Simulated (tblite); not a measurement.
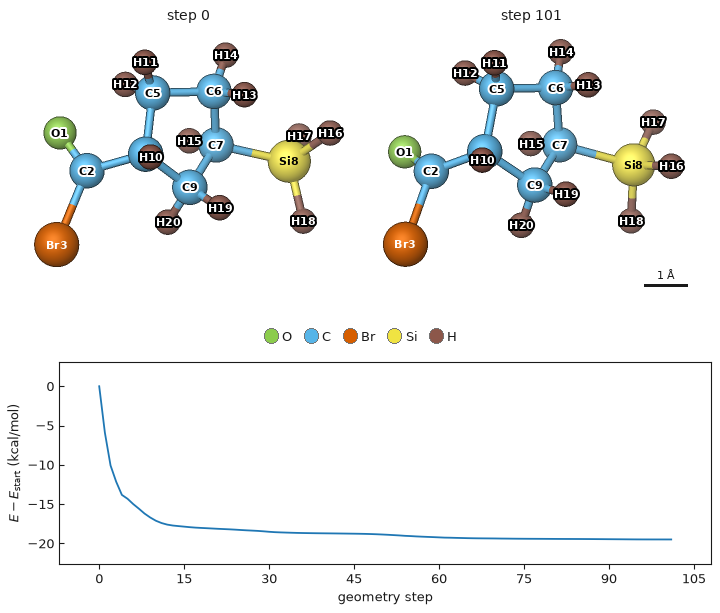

First and last geometry of a relaxation of C6H11BrOSi, with the history of the run. A ball-and-stick model, seen at a tilt.

Theory: tblite, GFN2-xTB geometry optimisation, gas phase. 

> Read the history and describe the run.

It converged. The energy falls by 19.5 kcal/mol in 101 geometry steps. An H atom moves most after the best rigid fit: 0.80 Å. By element the largest moves are H 0.80 Å, O 0.70 Å, Br 0.30 Å, C 0.20 Å, Si 0.11 Å. Near-neighbour distances that change, for instance: Br–C 1.910 → 1.987 Å, C–Si 1.842 → 1.905 Å, C–C 1.506 → 1.554 Å, C–O 1.226 → 1.179 Å. Bond angles that change, for instance: O–C–C 114.9° → 130.8°, Br–C–C 122.1° → 111.2°, C–C–C 105.6° → 111.6°. Among other motions, torsion angles change about C–Si by about 35°.

```json
{"step": "0", "E − E(0), kcal/mol": "0.00"}
{"step": "1", "E − E(0), kcal/mol": "-5.90"}
{"step": "2", "E − E(0), kcal/mol": "-10.07"}
{"step": "3", "E − E(0), kcal/mol": "-12.15"}
{"step": "4", "E − E(0), kcal/mol": "-13.82"}
{"step": "5", "E − E(0), kcal/mol": "-14.31"}
{"step": "6", "E − E(0), kcal/mol": "-14.98"}
{"step": "7", "E − E(0), kcal/mol": "-15.57"}
{"step": "8", "E − E(0), kcal/mol": "-16.19"}
{"step": "9", "E − E(0), kcal/mol": "-16.69"}
{"step": "10", "E − E(0), kcal/mol": "-17.10"}
{"step": "15", "E − E(0), kcal/mol": "-17.86"}
{"step": "20", "E − E(0), kcal/mol": "-18.09"}
{"step": "24", "E − E(0), kcal/mol": "-18.24"}
{"step": "29", "E − E(0), kcal/mol": "-18.45"}
{"step": "34", "E − E(0), kcal/mol": "-18.63"}
{"step": "39", "E − E(0), kcal/mol": "-18.70"}
{"step": "44", "E − E(0), kcal/mol": "-18.74"}
{"step": "48", "E − E(0), kcal/mol": "-18.80"}
{"step": "53", "E − E(0), kcal/mol": "-18.97"}
{"step": "58", "E − E(0), kcal/mol": "-19.16"}
{"step": "63", "E − E(0), kcal/mol": "-19.28"}
{"step": "67", "E − E(0), kcal/mol": "-19.34"}
{"step": "72", "E − E(0), kcal/mol": "-19.38"}
{"step": "77", "E − E(0), kcal/mol": "-19.40"}
{"step": "82", "E − E(0), kcal/mol": "-19.42"}
{"step": "87", "E − E(0), kcal/mol": "-19.44"}
{"step": "91", "E − E(0), kcal/mol": "-19.46"}
{"step": "96", "E − E(0), kcal/mol": "-19.48"}
{"step": "101", "E − E(0), kcal/mol": "-19.49"}
```

Timing: the GFN2-xTB geometry optimisation behind this (20 atoms in its input) took 0.83 s of wall time on one thread of Arm Neoverse V2, with a peak memory of 0.18 GiB. The host was shared with other jobs, which can slow a run.
